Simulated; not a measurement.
# Transmission over the surface Brillouin zone: Σ11(113) grain boundary in fcc Ni

Electrons pass Σ11(113) grain boundary in fcc Ni along the stacking direction (LDA). Each point is one wave vector in the plane, which is kept on the way through; each spin is counted by itself, at −0.02 eV from the Fermi level. The mesh has 26 × 26 points.

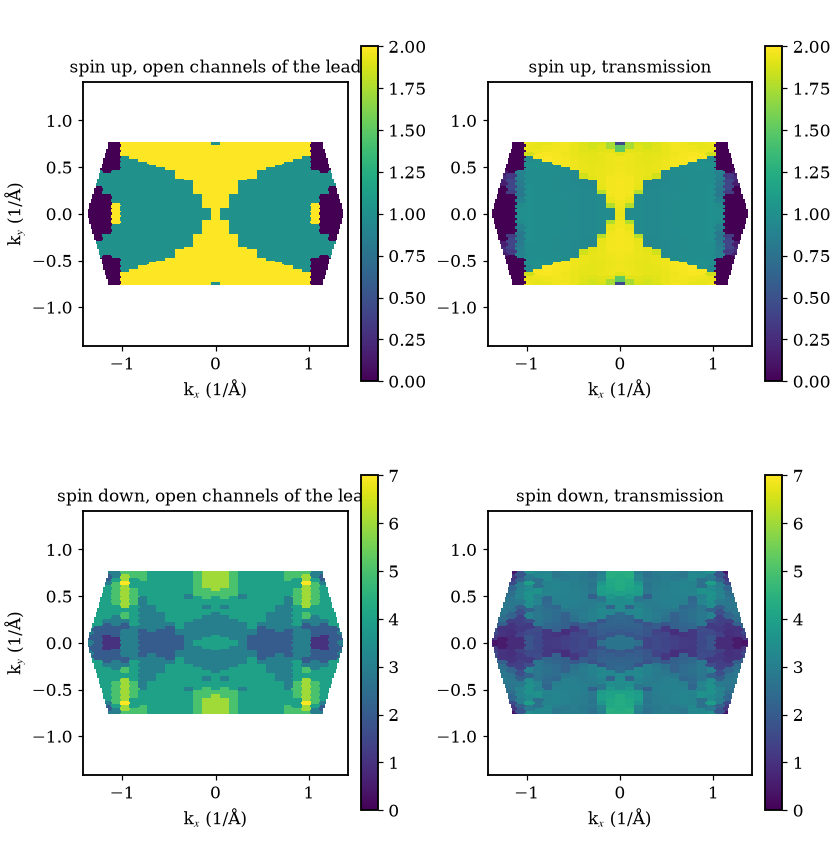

Averaged over the zone for spin up the lead offers 1.28 channels a cell and 1.2 pass, 93 %. Over 11 % of the zone the lead has no channel at this energy, so nothing can pass there. Averaged over the zone for spin down the lead offers 3.69 channels a cell and 2.5 pass, 67 %.

Unless a measurement is named, the values are calculated.

Run time: 81 min on 4 threads of Arm Neoverse V1, shared host (SCF and transmission, LDA, spin-polarised, Ni, 40 atoms, k-mesh 11×11×1, cutoff 420 eV).
